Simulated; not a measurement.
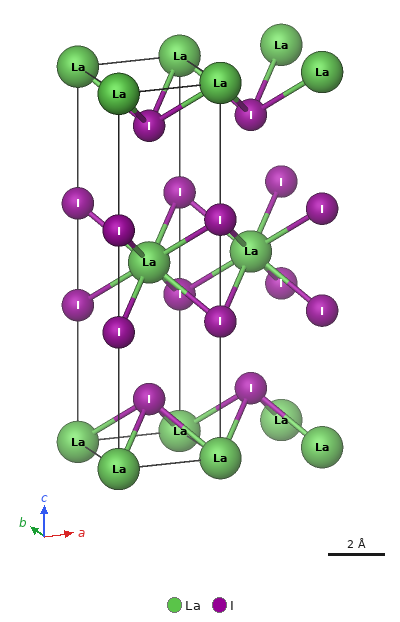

Figure 1. The structure (ball-and-stick view of the cell 2 times as large as that of the calculation, set on its symmetry axes, repeated 2 × 1 × 1, seen slightly off an axis). An atom can appear more than once, as a periodic image.

**LaI2: single-point calculation**

- system: LaI2 (3 atoms in the cell)
- method: DFT r2SCAN, scalar-relativistic, plane waves, PAW, no spin polarisation

It belongs to a series of runs on one base structure; here: bands on a fine mesh, Fermi surface.

Log:
```
basis.fft_grid_basis auto: the FFT boxes are laid along the combinations [[1, -1, 0], [0, 1, 0], [1, 0, 1]] of the cell's own vectors, 5.552, 7.505 and 3.926 Å long. The dense box has 45×60×30 points. Along the cell's own vectors, as sized, it would have 60×60×60, 2.67 times as many. Of the 16 symmetry operations that the crystal satisfies within crystal.symmetry.tolerance (time reversal apart; of a slab, those that keep its plane) the dense box along the cell's own vectors carries 16, and the one as laid loses 14 of those. basis.fft_grid_basis: typed keeps the cell's own vectors: state it where this run's energies or levels are differenced outside the engine with another run's, or held beside a run that keeps those vectors. Those combinations have planes normal to reciprocal vector 3, as the cell's own vectors have. Each planar average written beside output.write_density, output.write_potential has a row for each plane of the box: 30. The volumetric files lie along those combinations, not along the cell's own vectors: a cube or XSF file states them, and fields.json those of NumPy files.
Engine: dft, x86_64-unknown-linux-gnu
Pseudopotentials: kind: paw
Pseudopotential: La, paw, valence charge 11, recommended cutoff 500 eV (meta_gga), La.paw
Pseudopotential: I, paw, valence charge 17, recommended cutoff 500 eV (meta_gga), I.paw
Functional definition: r2SCAN
  parameter k0 = 0.174
  parameter k1 = 0.065
  parameter a1 = 4.9479
  exchange = r2scan_x(k0 = k0, k1 = k1, a1 = a1)
  correlation = r2scan_c
Crystal: 3 atoms, lattice volume = 107.444 Å³
Basis set: ecut = 500 eV, 2681 PW (Γ), FFT grids on a1−a2, a2, a1+a3, exchange–correlation on 180×240×120 points (64 copies of the dense FFT grid, shifted against one another)
Bands: 27, of which v1, the nominal top of the filled ones, is band 23 counted from 1 (22 counted from 0)
Symmetry: 16 space group operations
Space group: I4/mmm (ITA 139), of the structure as read, at distance tolerance 4.8e-5 Å
k-points: 102 of 1000
Non-local potential: La, projectors of the file, l = 0: 3, l = 1: 2, l = 2: 2, l = 3: 3
Non-local potential: I, projectors of the file, l = 0: 2, l = 1: 2, l = 2: 2, l = 3: 2
PAW form: soft (Blöchl's): semilocal exchange-correlation on the pseudo side does not see the compensation charge
PAW frozen core: La, regenerated for the run's functional (the file was generated under x = pbe(κ = 0.804, μ = 0.2195149727645171), c = pbe(β = 0.06672455060314922))
PAW frozen core: I, regenerated for the run's functional (the file was generated under x = pbe(κ = 0.804, μ = 0.2195149727645171), c = pbe(β = 0.06672455060314922))
PAW one-centre angular grid: La, 974 points (default); XC on 160 Gauss nodes
PAW one-centre angular grid: I, 590 points (default); XC on 160 Gauss nodes
Initial density: superposition of atomic densities (neutral atoms: chi_scale 0, normalization atom), corrected by the library's trained network
Initial wavefunctions: pseudopotential atomic-orbital guess
Functional: x = r2scan, c = r2scan; τ floored in thin density (d = 2e-4 eV/Å³)
SCF iter   1: F=—  HF=-21325.584885 eV  |F-HF|=—  |Δ(HF+E_count)|=         —  Δρ=7.73e-3  dr2=2.42e-1  dr2_τ=4.94e-3  ethr=1.77e-3  ⟨swp⟩=6.9  Hψ=12821  notcnv=0
preconditioner: auto → LDOS  [metal: Δε(μ)=0.023 eV  Ē_g=8.002 eV  σ=0.050 eV  W_gap=0.25  n_scr=24 (ndim 8)  ℏωp=14.6 eV  f_vac=0.034  D(μ)=0.54/eV (n_scr^D=2)  β→1.0]
SCF iter   2: F=—  HF=-21325.698663 eV  |F-HF|=—  |Δ(HF+E_count)|=   1.14e-1  Δρ=9.57e-3  dr2=3.99e-1  dr2_τ=5.02e-3  ethr=5.37e-4  ⟨swp⟩=5.3  Hψ=6508  notcnv=0  defer=27
SCF iter   3: F=—  HF=-21325.610910 eV  |F-HF|=—  |Δ(HF+E_count)|=   8.78e-2  Δρ=1.84e-3  dr2=7.45e-3  dr2_τ=1.36e-4  ethr=5.37e-4  ⟨swp⟩=4.7  Hψ=5528  notcnv=0  defer=32
SCF iter   4: F=—  HF=-21325.610279 eV  |F-HF|=—  |Δ(HF+E_count)|=   6.31e-4  Δρ=6.01e-4  dr2=2.67e-4  dr2_τ=8.82e-6  ethr=1.66e-5  ⟨swp⟩=2.7  Hψ=4982  notcnv=0  defer=37
SCF iter   5: F=—  HF=-21325.610363 eV  |F-HF|=—  |Δ(HF+E_count)|=   8.39e-5  Δρ=1.40e-4  dr2=3.44e-5  dr2_τ=4.65e-7  ethr=5.93e-7  ⟨swp⟩=2.0  Hψ=4708  notcnv=0  defer=36
SCF iter   6: F=—  HF=-21325.610386 eV  |F-HF|=—  |Δ(HF+E_count)|=   2.30e-5  Δρ=3.44e-5  dr2=1.08e-6  dr2_τ=3.02e-8  ethr=7.64e-8  ⟨swp⟩=2.5  Hψ=3932  notcnv=0  defer=35
SCF iter   7: F=—  HF=-21325.610447 eV  |F-HF|=—  |Δ(HF+E_count)|=   6.08e-5  Δρ=7.76e-6  dr2=6.26e-8  dr2_τ=1.42e-9  ethr=2.40e-9  ⟨swp⟩=2.2  Hψ=4047  notcnv=0  defer=35
SCF iter   8: F=—  HF=-21325.610447 eV  |F-HF|=—  |Δ(HF+E_count)|=   8.20e-8  Δρ=3.12e-6  dr2=1.95e-8  dr2_τ=1.63e-10  ethr=1.39e-10  ⟨swp⟩=2.3  Hψ=4987  notcnv=0  defer=35
SCF iter   9: F=—  HF=-21325.610447 eV  |F-HF|=—  |Δ(HF+E_count)|=   4.06e-9  Δρ=6.73e-7  dr2=5.11e-10  dr2_τ=9.24e-12  ethr=4.33e-11  ⟨swp⟩=3.0  Hψ=5410  notcnv=0  defer=35
SCF iter  10: F=—  HF=-21325.610447 eV  |F-HF|=—  |Δ(HF+E_count)|=  6.58e-10  Δρ=1.36e-7  dr2=1.23e-11  dr2_τ=3.08e-13  ethr=1.14e-12  ⟨swp⟩=2.2  Hψ=4035  notcnv=0  defer=35
SCF iter  11: F=-21325.610447 eV  HF=-21325.610447 eV  |F-HF|=1.46e-11  |Δ(HF+E_count)|=  5.09e-11  Δρ=2.76e-8  dr2=8.06e-13  dr2_τ=3.80e-14  ethr=1.00e-12  ⟨swp⟩=10.8  Hψ=15363  notcnv=0
SCF 1 converged in 11 iterations: F = -21325.610447 eV  dr2 = 8.06e-13
  greatest PAW one-centre occupation: 0.999 electrons in one spin orbital (limit 2), on the I atom at site 2 (counted from 0), in its partial waves of l = 2
```

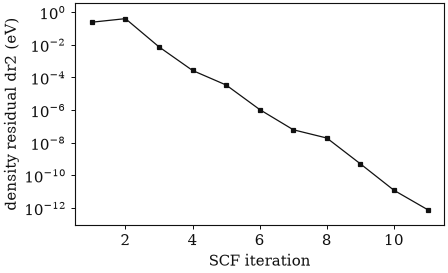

Figure 2. Convergence of the self-consistent field: density residual dr2 against the SCF iteration. The residual falls almost steadily, with no more than small rises.

```
NSCF: frozen V_eff on 834 k-points
SCF converged after 11 iterations
Free energy (F): -21325.610447 eV
Harris-Foulkes:  -21325.610447 eV  (|F-HF|=1.46e-11)
Internal energy: -21325.609704 eV  (E = F + TS)
E sigma→0 (E₀):  -21325.610076 eV
Entropy (-TS):   -0.000743 eV (-0.248 meV/atom)
Fermi energy:    10.119645 eV
--- Per-component energies (eV) ---
  E_band       = -780.661688
  E_kinetic    = 570.954563
  E_local      = -4152.062866  (includes V_loc(G=0)·N_el)
  E_nonlocal   = -87.100357
  E_hartree    = 2111.470143
  E_xc         = -375.171494
  E_vxc        = -440.691696  (∫ρ·V_xc dr)
  E_paw        = -15115.507549  (= ΣΔE_a)
  E_vpaw       = -918.774687  (= ΣTr[D̂ρ^β])
  E_aug_tail   = -0.000056  (compensation charges beyond the density's cutoff)
  E_vtau       = 24.073126  (kinetic-family band-sum trace: ∫τ·v_τ [+ j·A + Jᵃ·Aᵃ] dr)
  E_ewald      = -4278.406707
  E_core_change = 0.214618  (= ΣΔE_core)
  E_smearing   = -0.000743  (= −TS)
  E_closure    = -0.000000  (closes the sum)
  Σ components = -21325.610447   (vs F -21325.610447, Δ=0.00e0)
--- Forces (eV/Å), atoms counted from 1 ---
  atom   1  La    -0.00000000    -0.00000000     0.00000000
  atom   2  I      0.00000000    -0.00000000    -0.00024156
  atom   3  I     -0.00000000     0.00000000     0.00024156
  max |Σ_I F_I| component: 2.17e-19 eV/Å
--- Stress (GPa, compression-positive) ---
        1.144747      -0.000000      -0.000000
       -0.000000       1.144747       0.000000
        0.000000      -0.000000       1.221904
  P = ⅓ Tr σ = 1.1705 GPa (11.705 kbar)
--- Band table (eV; the first three rows and the last of 102) ---
  k-point 0: bands = ["-37.2052", "-37.2050", "-37.2007", "-37.2007", "-37.1940", "-37.1940", "-37.1939", "-37.1939", "-37.1906", "-37.1887", "-24.8032", "-8.4057", "-7.8086", "-7.8086", "-5.0038", "-4.0519", "3.8929", "6.5357", "6.5357", "7.1608", "7.1608", "7.3630", "8.8042", "11.0561", "11.1001", "11.3899", "11.3899"]
  k-point 1: bands = ["-37.2053", "-37.2051", "-37.2004", "-37.2004", "-37.1941", "-37.1940", "-37.1940", "-37.1939", "-37.1905", "-37.1885", "-24.7947", "-8.3658", "-7.9112", "-7.8571", "-4.8441", "-4.0724", "4.0890", "6.2098", "6.5224", "6.5806", "6.8112", "7.2679", "9.3298", "11.0869", "11.1861", "11.3615", "11.3933"]
  k-point 2: bands = ["-37.2055", "-37.2054", "-37.1996", "-37.1995", "-37.1943", "-37.1941", "-37.1941", "-37.1939", "-37.1902", "-37.1883", "-24.7727", "-8.2696", "-8.1062", "-7.9816", "-4.5191", "-4.0922", "4.4700", "5.5209", "5.7029", "6.2400", "6.2637", "7.1707", "10.3003", "10.9586", "11.3281", "11.3484", "11.3804"]
  k-point 101: bands = ["-37.2052", "-37.2051", "-37.2008", "-37.2006", "-37.1944", "-37.1944", "-37.1935", "-37.1935", "-37.1906", "-37.1886", "-24.8032", "-8.4184", "-7.8087", "-7.8087", "-4.7299", "-4.3656", "4.9743", "5.7318", "6.8314", "6.8314", "6.8375", "6.8375", "8.7872", "10.6902", "11.0786", "11.3798", "11.3798"]
--- Fermi surface from the table of eigenstates, both spin states counted (twice the sheets' area in a run without spin) ---
  How far the three rows differ hints at the mesh's error and does not bound it.
  reading                E - E_F (eV)   area (Å⁻²)  resistivity times mean free path along x, y, z (Ω·m²), under one mean free path over the surface
  by tetrahedra                0.0016        7.831  2.6743e-15  2.6743e-15  4.8543e-14
  by the states' slopes       -0.0002        7.847  2.6685e-15  2.6685e-15  4.8782e-14
  on every second point        0.0034        7.828  2.6822e-15  2.6822e-15  4.4373e-14
```

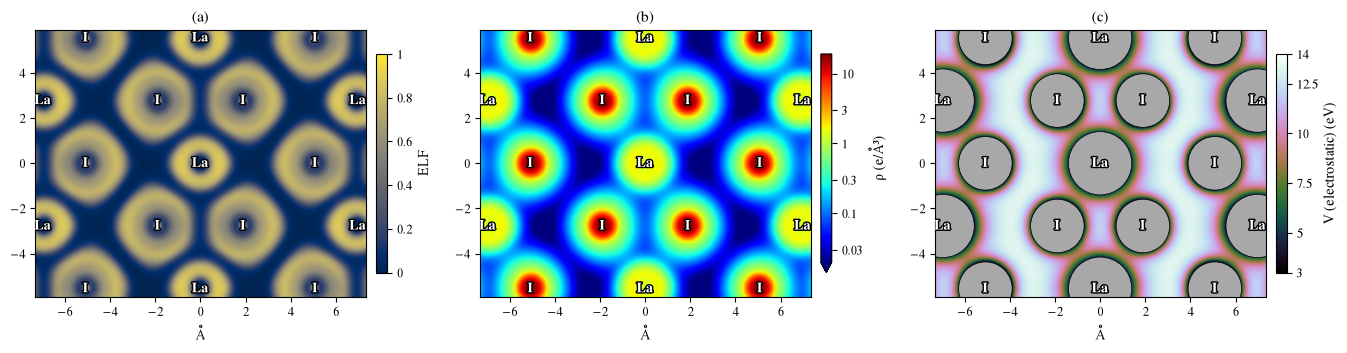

Figure 3. (a) ELF; (b) valence charge density (pseudo); (c) electrostatic potential energy of an electron on the (11̄0) plane of the conventional cell. Grey discs, where drawn, cover atomic cores. The section cuts through La and I sites. La–I (3.36 Å): ρ at the midpoint is about 0.16 e/Å³; the ELF peaks at about 0.75 in the valence shell of I, 1.3 Å from its nucleus, and drops to about 0.10 between the two atoms (no shared pair; the contact is polar). Away from the nuclei the density in this plane falls to 0.01 e/Å³ at its lowest. The strong features right at La lie inside the PAW spheres (semicore, d or f shells) and say nothing about bonding. Outside the cores the potential energy rises away from the atoms and is highest about 2.1 Å from the nearest atoms; outside the discs it spans about 10 eV, and its zero is arbitrary. Core electrons are frozen (PAW), so the fields are smoothed inside the atomic spheres.

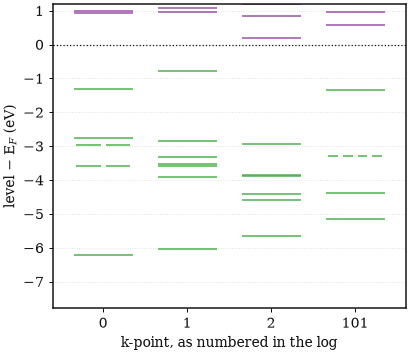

Figure 4. Kohn–Sham levels near the Fermi level (dotted) at the few k-points that the log prints; levels within 0.02 eV of each other stand side by side. The system is metallic on the full mesh.

The run was set up as follows.

Input file:
```yaml
crystal:
  lattice:
    - [-1.9627742328, 1.9627742328, 6.9723739647]
    - [1.9627742328, -1.9627742328, 6.9723739647]
    - [1.9627742328, 1.9627742328, -6.9723739647]
  atoms:
    - { symbol: La, position: [0.0, 0.0, 0.0] }
    - { symbol: I, position: [0.3642426938, 0.3642426938, 0.0] }
    - { symbol: I, position: [0.6357573062, 0.6357573062, 0.0] }
basis:
  ecutwfc: 500
  ecutrho_ratio: 4
kpoints:
  mp_grid: { grid: [10, 10, 10] }
hamiltonian:
  xc: r2scan
scf:
  occupations: { method: gaussian, width: 0.05 }
output:
  forces: true
  stress: true
  eigenvalues: true
  eigenstates:
    nscf_kmesh: { grid: [22, 22, 22] }
    de_dk: true
    e_range: [-2.5, 2.5]
  write_density: true
  write_potential: true
  elf: true
  volumetric_format: npy
```

Launched with:
```bash
dft run input.yaml --threads 4 --pin off --max-ram 9216MiB --backend cpu --events-out ev --progress --plain --runs-dir out
```

Key numbers:

- outcome: converged
- space group (tolerance 0.01 Å): I4/mmm (139)
- electrons treated: 45
- free energy: −21325.6104 eV
- Fermi energy: 10.120 eV
- gap on the k-point mesh: none (metallic)
- pressure: 1.17 GPa
- largest force (length of the vector): under 0.001 eV/Å
- hardware: 4 threads of Intel Xeon (Granite Rapids), 16 GiB of memory available, shared host
- wall time: 26 s (CPU time 99 s)
- peak memory: 2 GiB

Notes:

The cell holds an odd number of electrons but the run has no spin polarisation, so a band is left half filled.
